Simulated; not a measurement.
# The perfect zigzag graphene nanoribbon (N = 2, H edges)

Wanted: the relaxed geometry and the bands of the zigzag graphene nanoribbon (N = 2, H edges).

Calculated with an electronic-structure code; DFT PBE, plane waves, PAW; relaxation of a wire's period, in the first sound run; inputs show where later runs differ.

## (1) Set-up

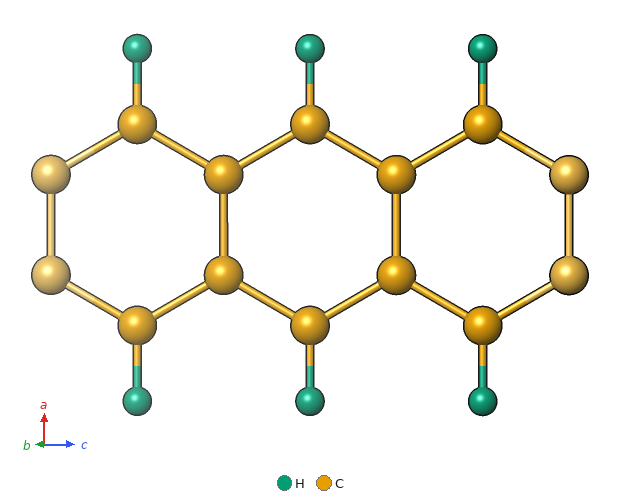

The starting structure, seen from the side, with the c axis across the page (hydrogen teal, carbon orange). 1×1×2 cells are drawn. Some periodic images of atoms are drawn too.

The cell holds 6 atoms: 2 H and 4 C. Cell: a = 11.980 Å, b = 7.000 Å, c = 2.460 Å, α = 90.0°, β = 90.0°, γ = 90.0°. Vacuum lies along a and b. The structure's axis is c.

## (2) Relaxing the period

Band widths follow the bond lengths, so the wire is relaxed first. The atoms and the third cell vector are free; the box across stays fixed as vacuum. Moments are seeded so that a magnetic state can form if it lies lower. A Fermi-Dirac smearing is set since the result may be a metal. The pressure printed is a third of the stress's trace over the whole box, vacuum included; only the stress along the axis is relaxed.

Input file input.yaml:

```yaml
crystal:
  lattice:
    - [11.98, 0.0, 0.0]
    - [0.0, 7.0, 0.0]
    - [0.0, 0.0, 2.4595121467]
  atoms:
    - { symbol: H, position: [0.292153589, 0.5, 0.0] }
    - { symbol: C, position: [0.381469115, 0.5, 0.0], spin: 0.5 }
    - { symbol: C, position: [0.618530885, 0.5, 0.0], spin: 0.5 }
    - { symbol: H, position: [0.707846411, 0.5, 0.0] }
    - { symbol: C, position: [0.440734558, 0.5, 0.5] }
    - { symbol: C, position: [0.559265442, 0.5, 0.5] }
magnetization:
  spin_polarized: true
kpoints:
  mp_grid: { grid: [1, 1, 33] }
scf:
  occupations: { method: fermi_dirac, width: 0.05 }
hamiltonian:
  xc: pbe
relax:
  cell: { fix: [a, b, alpha, beta, gamma] }
  max_steps: 60
```

The run is started by

```sh
$ dft run input.yaml --threads 8 --pin off --max-ram 16384MiB --backend cpu --events-out ev --progress --plain --runs-dir out
```

Numbers of over 12 decimals in the logs are rounded to 6 here.

Output:

```text
Engine: dft, aarch64-unknown-linux-gnu
Pseudopotentials: kind: paw
Pseudopotential: H, paw, valence charge 1, recommended cutoff 420 eV (normal), H.paw
Pseudopotential: C, paw, valence charge 4, recommended cutoff 420 eV (normal), C.paw
Functional definition: PBE
  parameter kappa = 0.804
  parameter beta = 0.066725
  exchange = pbe_x(kappa = kappa, mu = beta*pi^2/3)
  correlation = pbe_c(beta = beta)
Crystal: 6 atoms, lattice volume = 206.255 Å³
Basis set: ecut = 420 eV, 4019 PW (Γ), exchange–correlation on 162×96×36 points (8 copies of the dense FFT grid, shifted against one another)
Bands: 16, of which v1, the nominal top of the filled ones, is band 9 counted from 1 (8 counted from 0)
Symmetry: 8 space group operations
Space group: Pmmm (ITA 47), of the structure as read, at distance tolerance 5.9e-5 Å
Magnetic group: BNS 47.249 (UNI 347), of the structure as read, at distance tolerance 5.9e-5 Å
k-points: 17 of 33
Non-local potential: H, projectors of the file, l = 0: 2, l = 1: 1
Non-local potential: C, projectors of the file, l = 0: 2, l = 1: 2, l = 2: 1
PAW form: soft (Blöchl's): semilocal exchange-correlation on the pseudo side does not see the compensation charge
PAW one-centre angular grid: H, 110 points (default); XC on 64 Gauss nodes
PAW one-centre angular grid: C, 110 points (default); XC on 64 Gauss nodes
Initial density: superposition of atomic densities (neutral atoms: chi_scale 0, normalization atom)
Starting moments: Σ|m| = 1 μB on 2 of 6 sites
Initial wavefunctions: pseudopotential atomic-orbital guess
Functional: x = pbe(κ = 0.804, μ = 0.219515), c = pbe(β = 0.066725)
SCF iter   1: F=—  HF=-1038.582553 eV  |F-HF|=—  |Δ(HF+E_count)|=         —  Δρ=3.66e-2 (↑2.86e-2 ↓3.66e-2)  dr2=9.02e0  dr2_m=8.28e-2  M=0.233 μB ∫|m|=0.394 μB  β_m=0.30  ethr=3.10e-3  ⟨swp⟩=7.4  Hψ=3610  notcnv=0  defer=2
preconditioner: auto → Resta (q_TF=auto, 1.817 Å⁻¹)  ε∞=1.4  [insulator: Δε(μ)=0.165 eV  Ē_g=15.766 eV  σ=0.050 eV  W_gap=0.67  n_scr=22 (ndim 8)  ℏωp=10.6 eV  f_vac=0.624  D(μ)=0.54/eV (n_scr^D=2)  ε∞_Penn≈1.4  vacuum switching on, ρ_ref=1.8e-2 e/Å³]
spin=Collinear: Resta preconditioning applied to the charge; magnetization (m = ρ↑ − ρ↓) channel mixes plain (no charge-response kernel on spin).
SCF iter   2: F=—  HF=-1036.211091 eV  |F-HF|=—  |Δ(HF+E_count)|=    2.37e0  Δρ=2.30e-2 (↑1.77e-2 ↓2.30e-2)  dr2=3.02e0  dr2_m=4.69e-2  M=0.206 μB ∫|m|=0.348 μB  β_m=0.30  ethr=3.10e-3  ⟨swp⟩=3.0  Hψ=1359  notcnv=0  defer=74
preconditioner: auto → LDOS  [metal: Δε(μ)=0.068 eV  Ē_g=14.876 eV  σ=0.050 eV  W_gap=0.32  n_scr=22 (ndim 8)  ℏωp=10.7 eV  f_vac=0.643  D(μ)=0.69/eV (n_scr^D=2)]
spin=Collinear: LDOS preconditioning applied to the charge; magnetization (m = ρ↑ − ρ↓) channel mixes plain (no charge-response kernel on spin).
SCF iter   3: F=—  HF=-1035.145666 eV  |F-HF|=—  |Δ(HF+E_count)|=    1.07e0  Δρ=7.29e-3 (↑7.29e-3 ↓6.47e-3)  dr2=1.46e-1  dr2_m=2.97e-2  M=0.167 μB ∫|m|=0.293 μB  β_m=0.30  ethr=3.10e-3  ⟨swp⟩=3.8  Hψ=1215  notcnv=0  defer=77
SCF iter   4: F=—  HF=-1035.117613 eV  |F-HF|=—  |Δ(HF+E_count)|=   2.81e-2  Δρ=3.49e-3 (↑3.37e-3 ↓3.49e-3)  dr2=1.38e-2  dr2_m=1.72e-2  M=0.148 μB ∫|m|=0.257 μB  β_m=0.30  ethr=8.10e-4  ⟨swp⟩=2.1  Hψ=1104  notcnv=0  defer=86
SCF iter   5: F=—  HF=-1035.123326 eV  |F-HF|=—  |Δ(HF+E_count)|=   5.71e-3  Δρ=2.64e-3 (↑2.64e-3 ↓2.20e-3)  dr2=2.36e-3  dr2_m=1.02e-2  M=0.135 μB ∫|m|=0.233 μB  β_m=0.30  ethr=7.68e-5  ⟨swp⟩=2.4  Hψ=884  notcnv=0  defer=86
SCF iter   6: F=—  HF=-1035.128058 eV  |F-HF|=—  |Δ(HF+E_count)|=   4.73e-3  Δρ=1.85e-3 (↑1.77e-3 ↓1.85e-3)  dr2=2.74e-4  dr2_m=6.07e-3  M=0.127 μB ∫|m|=0.212 μB  β_m=0.30  ethr=1.31e-5  ⟨swp⟩=2.5  Hψ=882  notcnv=0  defer=86
SCF iter   7: F=—  HF=-1035.130845 eV  |F-HF|=—  |Δ(HF+E_count)|=   2.79e-3  Δρ=1.48e-3 (↑1.48e-3 ↓1.35e-3)  dr2=6.75e-5  dr2_m=3.77e-3  M=0.119 μB ∫|m|=0.194 μB  β_m=0.30  ethr=1.52e-6  ⟨swp⟩=2.2  Hψ=893  notcnv=0  defer=86
Mixer restart at iter 7: flushing history
spin-set hold released at iteration 7 (site moments contracting): the magnetisation degrees of freedom join the quasi-Newton model from the next iteration; the mixer history was flushed
SCF iter   8: F=—  HF=-1035.132478 eV  |F-HF|=—  |Δ(HF+E_count)|=   1.63e-3  Δρ=1.17e-3 (↑1.17e-3 ↓1.09e-3)  dr2=2.67e-5  dr2_m=2.42e-3  M=0.112 μB ∫|m|=0.179 μB  β_m=0.56  ethr=3.75e-7  ⟨swp⟩=2.0  Hψ=842  notcnv=0  defer=86
SCF iter   9: F=—  HF=-1035.135631 eV  |F-HF|=—  |Δ(HF+E_count)|=   3.15e-3  Δρ=3.94e-4 (↑3.94e-4 ↓3.53e-4)  dr2=5.50e-6  dr2_m=2.64e-4  M=0.084 μB ∫|m|=0.119 μB  β_m=0.82  ethr=1.48e-7  ⟨swp⟩=3.0  Hψ=1161  notcnv=0  defer=86
SCF iter  10: F=—  HF=-1035.136382 eV  |F-HF|=—  |Δ(HF+E_count)|=   7.51e-4  Δρ=1.84e-4 (↑1.35e-4 ↓1.84e-4)  dr2=3.49e-5  dr2_m=4.21e-5  M=0.056 μB ∫|m|=0.073 μB  β_m=0.86  ethr=3.06e-8  ⟨swp⟩=3.7  Hψ=1182  notcnv=0  defer=86
SCF iter  11: F=—  HF=-1035.136558 eV  |F-HF|=—  |Δ(HF+E_count)|=   1.76e-4  Δρ=9.35e-5 (↑9.35e-5 ↓8.78e-5)  dr2=9.12e-6  dr2_m=1.44e-5  M=0.039 μB ∫|m|=0.049 μB  β_m=0.93  ethr=3.06e-8  ⟨swp⟩=3.0  Hψ=1148  notcnv=0  defer=86
SCF iter  12: F=—  HF=-1035.136635 eV  |F-HF|=—  |Δ(HF+E_count)|=   7.69e-5  Δρ=5.53e-5 (↑5.12e-5 ↓5.53e-5)  dr2=1.56e-6  dr2_m=5.18e-6  M=0.025 μB ∫|m|=0.031 μB  β_m=0.96  ethr=3.06e-8  ⟨swp⟩=3.1  Hψ=1067  notcnv=0  defer=86
SCF iter  13: F=—  HF=-1035.136672 eV  |F-HF|=—  |Δ(HF+E_count)|=   3.76e-5  Δρ=2.50e-5 (↑2.39e-5 ↓2.50e-5)  dr2=7.26e-7  dr2_m=9.89e-7  M=0.011 μB ∫|m|=0.014 μB  β_m=0.94  ethr=8.66e-9  ⟨swp⟩=3.0  Hψ=1079  notcnv=0  defer=86
SCF iter  14: F=—  HF=-1035.136681 eV  |F-HF|=—  |Δ(HF+E_count)|=   8.78e-6  Δρ=5.37e-6 (↑5.07e-6 ↓5.37e-6)  dr2=6.45e-9  dr2_m=5.05e-8  M=0.002 μB ∫|m|=0.003 μB  β_m=0.97  ethr=5.56e-10  ⟨swp⟩=3.0  Hψ=2292  notcnv=0
SCF iter  15: F=—  HF=-1035.136681 eV  |F-HF|=—  |Δ(HF+E_count)|=   3.18e-7  Δρ=4.76e-7 (↑4.76e-7 ↓4.04e-7)  dr2=6.02e-10  dr2_m=2.48e-10  M=-0.000 μB ∫|m|=0.000 μB  β_m=0.98  ethr=3.59e-11  ⟨swp⟩=5.0  Hψ=1850  notcnv=0
SCF iter  16: F=—  HF=-1035.136681 eV  |F-HF|=—  |Δ(HF+E_count)|=  9.41e-11  Δρ=1.83e-7 (↑1.83e-7 ↓1.58e-7)  dr2=2.55e-11  dr2_m=4.68e-11  M=-0.000 μB ∫|m|=0.000 μB  β_m=0.94  ethr=3.34e-12  ⟨swp⟩=3.0  Hψ=1289  notcnv=0
SCF iter  17: F=-1035.136681 eV  HF=-1035.136681 eV  |F-HF|=3.87e-12  |Δ(HF+E_count)|=  4.25e-10  Δρ=4.68e-8 (↑4.68e-8 ↓3.95e-8)  dr2=1.19e-12  dr2_m=3.26e-12  M=-0.000 μB ∫|m|=0.000 μB  ethr=1.00e-12  ⟨swp⟩=3.0  Hψ=1268  notcnv=0
[...]
the starting moments were not kept: the SCF closed with an absolute magnetisation of 1.4e-5 μB, where they sum to 1 μB in size (2 sites). That is at most 0.1 of that sum. Measured as dr2_m measures the in/out step, that magnetisation stands 5.7e-11 eV from none, at or under the dr2_threshold of 6.0e-7 eV: it is no larger than a step whose dr2_m would equal this threshold.
SCF 3 converged in 6 iterations: F = -1035.211595 eV  dr2 = 9.60e-9
  greatest PAW one-centre occupation: 0.675 electrons in one spin orbital (limit 2), on the C atom at site 2 (counted from 0), in its partial waves of l = 0
relax step   3: F+E_penalty+E_count = -1035.21159510 eV  Δ(F+E_penalty+E_count) = -1.674e-2 eV  max|allowed force component| = 5.989e-2 eV/Å  Δτ_max = 0.0116 Å  P = +0.107 GPa  Ω = 206.297 Å³  energy of the carried Pulay correction = -3.112e-5 eV  fix = [a, b, alpha, beta, gamma]  reactions: a +0.082, b +0.078 GPa  (6 SCF iters, dr2 threshold 6.00e-7 eV, accepted)
[...]
relax step   4: F+E_penalty+E_count = -1035.21159006 eV  Δ(F+E_penalty+E_count) = +5.044e-6 eV  max|allowed force component| = 5.480e-3 eV/Å  Δτ_max = 0.0010 Å  P = +0.004 GPa  Ω = 206.543 Å³  energy of the carried Pulay correction = -2.105e-4 eV  fix = [a, b, alpha, beta, gamma]  reactions: a -0.009, b +0.077 GPa  (7 SCF iters, dr2 threshold 2.24e-7 eV, accepted)
[...]
relax step   5: F+E_penalty+E_count = -1035.21164272 eV  Δ(F+E_penalty+E_count) = -5.267e-5 eV  max|allowed force component| = 6.906e-4 eV/Å  Δτ_max = 0.0001 Å  P = +0.026 GPa  Ω = 206.486 Å³  energy of the carried Pulay correction = -1.688e-4 eV  fix = [a, b, alpha, beta, gamma]  reactions: a +0.004, b +0.077 GPa  (5 SCF iters, dr2 threshold 7.58e-9 eV, accepted)
Initial wavefunctions: pseudopotential atomic-orbital guess (no wavefunctions were taken with the density)
iter 1 solved again at ethr=1.78e-7 eV; its pass at ethr=3.10e-3 eV (dr2=3.20e-5 eV) is discarded
SCF iter   1: F=—  HF=-1035.211682 eV  |F-HF|=—  |Δ(HF+E_count)|=         —  Δρ=6.68e-6 (↑6.68e-6 ↓6.67e-6)  dr2=1.42e-8  dr2_m=5.63e-12  M=-0.000 μB ∫|m|=0.000 μB  β_m=0.30  ethr=1.78e-7  ⟨swp⟩=3.2  Hψ=5002  notcnv=0
eigensolver tolerance schedule: the retry pair's looser diagonalisation over-reported the residual by 2261.02 of it (diagonalisation noise at 0.15 of the residual, at the tolerance the schedule requests for it); recorded, not acted on — ethr = c·dr2/N_el stays at c = 1.0e-1
preconditioner: auto → LDOS  [metal: Δε(μ)=0.016 eV  Ē_g=13.870 eV  σ=0.050 eV  W_gap=0.08  n_scr=22 (ndim 8)  ℏωp=11.0 eV  f_vac=0.685  D(μ)=1.23/eV (n_scr^D=4)]
spin=Collinear: LDOS preconditioning applied to the charge; magnetization (m = ρ↑ − ρ↓) channel mixes plain (no charge-response kernel on spin).
SCF iter   2: F=—  HF=-1035.211773 eV  |F-HF|=—  |Δ(HF+E_count)|=   9.06e-5  Δρ=4.67e-6 (↑4.67e-6 ↓4.67e-6)  dr2=6.05e-9  dr2_m=4.83e-12  M=-0.000 μB ∫|m|=0.000 μB  β_m=0.57  ethr=7.86e-11  ⟨swp⟩=3.0  Hψ=1042  notcnv=0
SCF iter   3: F=—  HF=-1035.211822 eV  |F-HF|=—  |Δ(HF+E_count)|=   4.93e-5  Δρ=6.66e-7 (↑6.66e-7 ↓6.62e-7)  dr2=2.83e-10  dr2_m=3.49e-12  M=-0.000 μB ∫|m|=0.000 μB  β_m=0.66  ethr=3.36e-11  ⟨swp⟩=2.7  Hψ=927  notcnv=0
iter 4 met the thresholds in force, and the SCF goes on: an eigenvalue changes by 0.09 meV, over its tolerance of 0.05 meV (output.eigenvalues, Limitations)
SCF iter   4: F=-1035.211823 eV  HF=-1035.211823 eV  |F-HF|=3.64e-8  |Δ(HF+E_count)|=   1.05e-6  Δρ=8.57e-8 (↑8.57e-8 ↓8.54e-8)  dr2=2.03e-11  dr2_m=2.87e-12  M=-0.000 μB ∫|m|=0.000 μB  β_m=0.69  ethr=1.00e-12  ⟨swp⟩=6.8  Hψ=2030  notcnv=0
SCF iter   5: F=-1035.211823 eV  HF=-1035.211823 eV  |F-HF|=2.45e-10  |Δ(HF+E_count)|=   3.63e-8  Δρ=4.13e-8 (↑4.13e-8 ↓3.64e-8)  dr2=1.29e-12  dr2_m=2.44e-12  M=-0.000 μB ∫|m|=0.000 μB  ethr=1.00e-12  ⟨swp⟩=2.8  Hψ=1840  notcnv=0
the starting moments were not kept: the SCF closed with an absolute magnetisation of 2.2e-5 μB, where they sum to 1 μB in size (2 sites). That is at most 0.1 of that sum.
SCF 6 converged in 5 iterations: F = -1035.211823 eV  dr2 = 1.29e-12
relax step   6: F+E_penalty+E_count = -1035.21182324 eV  Δ(F+E_penalty+E_count) = -1.805e-4 eV  max|allowed force component| = 6.847e-4 eV/Å  Δτ_max = 0.0000 Å  P = +0.025 GPa  Ω = 206.486 Å³  fix = [a, b, alpha, beta, gamma]  reactions: a +0.000, b +0.084 GPa  stress off target by 1.06e-2 GPa on what of the cell is left free  SCF on the basis re-selected at this cell (its energy is not comparable with the rows above)  (5 SCF iters)
basis re-selected at this cell: Δ(F+E_penalty+E_count) = -1.805e-4 eV, ΔP = -0.002 GPa vs the last step (what re-selecting the basis moved, of the pressure what is left beyond the Pulay correction that the steps carried, after the strain that the cell walked since its last selection, with what the two solves' SCF thresholds leave and, on support functions, any second-order correction that the steps lacked; it is no m [...]
SCF converged after 5 iterations
an eigenvalue changed by more than its tolerance at an iteration that met the thresholds in force, so the SCF went on 1 time: the last check found none over its tolerance
Magnetization: -0.0000 μB (9.0000 up, 9.0000 down)
Absolute magnetization: 0.0000 μB (∫|ρ↑−ρ↓|, with the PAW one-centre terms)
Spin contamination: 0.0000 ħ² per cell (⟨S²⟩ above its minimum at these occupations)
Per-site moments (μB) at R_I (Å): [(1.0418077436056923e-7, 0.450737), (-2.186363270816993e-6, 0.450737), (-2.1863632708130202e-6, 0.450737), (1.0418077435769603e-7, 0.450737), (5.173988303441775e-7, 0.579340), (5.173988303301521e-7, 0.579340)]
Free energy (F): -1035.211823 eV
Harris-Foulkes:  -1035.211823 eV  (|F-HF|=2.45e-10)
Internal energy: -1035.203110 eV  (E = F + TS)
E sigma→0 (E₀):  -1035.207467 eV
Entropy (-TS):   -0.008713 eV (-1.452 meV/atom)
Fermi energy:    -1.884684 eV
--- Per-component energies (eV) ---
  E_band       = -187.897686
  E_kinetic    = 389.007027
  E_local      = -2925.275680  (includes V_loc(G=0)·N_el)
  E_nonlocal   = 112.825281
  E_hartree    = 1261.795961
  E_xc         = -209.060774
  E_vxc        = -259.538659  (∫ρ·V_xc dr)
  E_paw        = -398.427248  (= ΣΔE_a)
  E_vpaw       = -28.504890  (= ΣTr[D̂ρ^β])
  E_aug_tail   = -0.002716  (compensation charges beyond the density's cutoff)
  E_ewald      = 733.935039
  E_smearing   = -0.008713  (= −TS)
  E_closure    = 0.000000  (closes the sum)
  Σ components = -1035.211823   (vs F -1035.211823, Δ=0.00e0)
--- Forces (eV/Å), atoms counted from 1 ---
  atom   1  H     -0.00068465     0.00000000     0.00000000
  atom   2  C      0.00060284     0.00000000     0.00000000
  atom   3  C     -0.00060284     0.00000000     0.00000000
  atom   4  H      0.00068465     0.00000000     0.00000000
  atom   5  C     -0.00053223     0.00000000     0.00000000
  atom   6  C      0.00053223     0.00000000     0.00000000
  max |Σ_I F_I| component: 2.17e-19 eV/Å
--- Stress (GPa, compression-positive) ---
        0.000223       0.000000       0.000000
        0.000000       0.084290       0.000000
        0.000000       0.000000      -0.010637
  P = ⅓ Tr σ = 0.0246 GPa (0.246 kbar)
--- Relaxed structure (5 steps of the walk, 5 accepted, 1 SCFs on fresh bases) ---
  F+E_penalty+E_count = -1035.21182324 eV   max|allowed force component| = 6.847e-4 eV/Å   (the final SCF, on the basis selected at the relaxed cell)
  cell:  # Å, volume = 206.4861 Å³
    - [11.98, 0.0, 0.0]
    - [0.0, 7.0, 0.0]
    - [0.0, 0.0, 2.462271]
  atoms:
    - { symbol: H, position: [0.291338, 0.5, 0.0] }
    - { symbol: C, position: [0.382548, 0.5, 0.0] }
    - { symbol: C, position: [0.617452, 0.5, 0.0] }
    - { symbol: H, position: [0.708662, 0.5, 0.0] }
    - { symbol: C, position: [0.438966, 0.5, 0.500000] }
    - { symbol: C, position: [0.561034, 0.5, 0.500000] }
```

Run time: 7.7 s. Hardware: 8 threads of Arm Neoverse V2, shared host; peak memory 0.59 GiB; 52 s of CPU time.

Step by step:

```
step  energy less that of the first step (eV)  largest force component (eV/Å)  pressure (GPa)  volume (Å³)
   1                                   0.0000                          2.2139            0.19       206.25
   2                                  -0.0582                          1.1058            0.04       206.56
   3                                  -0.0749                          0.0599            0.11       206.30
   4                                  -0.0749                          0.0055            0.00       206.54
   5                                  -0.0750                          0.0007            0.03       206.49
  6*                                  -0.0751                          0.0007            0.02       206.49
```

Relaxation steps marked * repeat the geometry before them on a plane-wave basis chosen anew for their cell, so energy and pressure can jump there.

Forces are held to the 8 operations that the run works with; a distortion that breaks them can't arise in this run.

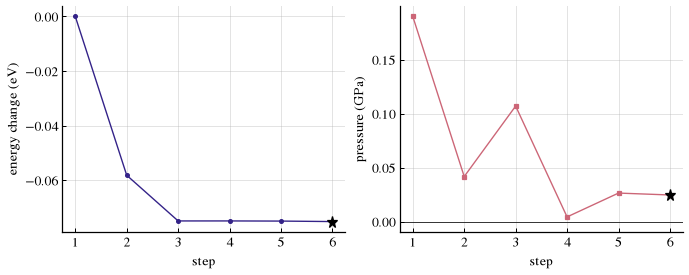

Energy and pressure along the relaxation. Stars mark steps on a basis chosen anew.

```
cell as run  before  after  change
      c (Å)   2.460  2.462  +0.1 %
```

The atoms that moved most (Å, along periodic axes as changes of fractional coordinates times the final cell, across vacuum about the mean position):

```
atom      dx     dy     dz  length
  C6   0.021  0.000  0.000   0.021
  C5  -0.021  0.000  0.000   0.021
  C2   0.013  0.000  0.000   0.013
  C3  -0.013  0.000  0.000   0.013
  H1  -0.010  0.000  0.000   0.010
  H4   0.010  0.000  0.000   0.010
```

Final coordinates:

```cif
data_structure
_symmetry_space_group_name_H-M 'P 1'
_symmetry_Int_Tables_number 1
_cell_length_a 11.9800
_cell_length_b 7.0000
_cell_length_c 2.4623
_cell_angle_alpha 90.000
_cell_angle_beta 90.000
_cell_angle_gamma 90.000
_cell_volume 206.49
loop_
_atom_site_label
_atom_site_type_symbol
_atom_site_fract_x
_atom_site_fract_y
_atom_site_fract_z
_atom_site_occupancy
H1 H 0.29134 0.50000 0.00000 1
C2 C 0.38255 0.50000 0.00000 1
C3 C 0.61745 0.50000 0.00000 1
H4 H 0.70866 0.50000 0.00000 1
C5 C 0.43897 0.50000 0.50000 1
C6 C 0.56103 0.50000 0.50000 1
```

This step gave:

```
energy at zero smearing    : -1035.2075 eV
cell length along the wire : 2.462 Å
```

The cell's length comes to 2.462 Å with no moment.

[end of part 1 of 3]

[Logs are printed without paths, hosts, clocks, repeated set-up lines and the standing remarks that a program may print on its own settings, such as how far it seeks lower states.]

[Hosts, paths, dates, database ids (printed as entryN), source tags and the programs' standing remarks are cut or masked in the printed files.]
